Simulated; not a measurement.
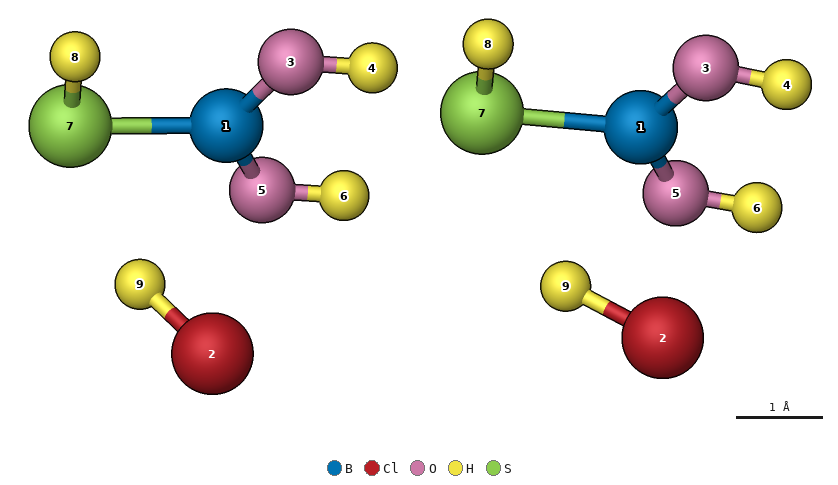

Two geometries of BH4SO2Cl, drawn at one scale. One is the start of a relaxation, the other its converged end. The picture is a ball-and-stick view, seen at a tilt.

Level of theory: RKS r2SCAN-D4/def2-SVP. Set-up: no spin polarisation; force threshold 0.03 eV/Å; at most 50 steps.

Q: Which of the two is the end point?

A: The left one is the relaxed one. The run was meant to prepare an end point of a later path (reaction) calculation, from a guessed geometry; whether the relaxed structure still is that end point isn't judged here. After 11 accepted moves (12 points after the start) the energy has fallen by 7.11 kJ/mol. The largest force component goes from 0.87 to 0.018 eV/Å. The line search rejected the trial step at point 5 of the run, counted from 0. The largest move after the best rigid fit is that of Cl2, 0.47 Å. By element the largest moves are Cl 0.47 Å, H 0.26 Å, S 0.19 Å, O 0.11 Å, B 0.06 Å. Among the contacts that change: B1–S7 1.873 → 1.844 Å, Cl2–H9 1.337 → 1.310 Å. Cost: 21 s on 4 threads of Arm Neoverse V2, on a shared host, peak memory 0.17 GiB.

Limits of the set-up: the start holds two separate molecules, 2.5 Å apart at their closest, whose relative position is a soft coordinate.
